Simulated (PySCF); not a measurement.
Run report: C2H2S (charge +1), single-point calculation

The run: single-point calculation of C2H2S, charge +1, multiplicity 2. Method and program: r2SCAN/def2-TZVP, UKS (PySCF 2.14.0).

The geometry is that of the parent species in another charge or spin state. The geometry comes from this level: PBE0-D4/def2-TZVP.

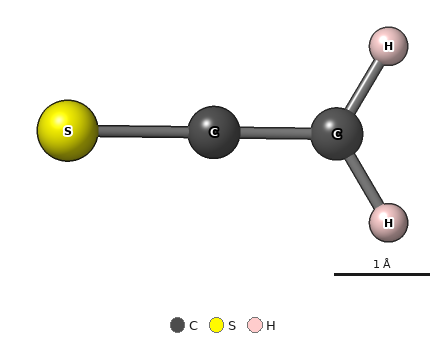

Fig. 1: The structure (ball-and-stick view, seen at a tilt). Bond lengths as drawn: C–C 1.30 Å, C–H 1.08 Å and C–S 1.55 Å.

Input (run.py)
```python
from pyscf import gto, dft

mol = gto.M(
    atom='''
C        0.548210      -0.249340       0.104130
C       -0.620590       0.282310      -0.117960
S       -2.011740       0.915010      -0.382210
H        1.399960       0.016540      -0.510810
H        0.684170      -0.964520       0.906870
''',
    max_memory=1860,
    charge=1,
    verbose=3,
    basis='def2-tzvp',
    spin=1,
)

mf = dft.UKS(mol)
mf.xc = 'r2scan'
mf.grids.level = 5
mf.conv_tol = 1e-10
mf.kernel()
if not mf.converged:
    mf = mf.newton().run(mf.mo_coeff, mf.mo_occ)

energy = mf.e_tot
print('Final energy', energy)
```

Launched with:
```bash
OMP_NUM_THREADS=1 python run.py
```

Output
```
WARN: HOMO -0.262597002266222 >= LUMO -0.262597002266219

converged SCF energy = -475.199728034873  <S^2> = 0.7801918  2S+1 = 2.0299673
Final energy -475.1997280348725
```

Results in brief

```json
{"quantity": "outcome", "value": "converged"}
{"quantity": "total energy", "value": "−475.199728 hartree"}
{"quantity": "basis functions", "value": "111"}
{"quantity": "⟨S²⟩", "value": "0.780"}
{"quantity": "hardware", "value": "1 thread of Arm Neoverse V2, 24 GiB of memory available, shared host"}
{"quantity": "wall time", "value": "76 s"}
{"quantity": "peak memory", "value": "0.64 GiB"}
```

The record of the run, not the program, notes: dipole of an ion depends on the origin.
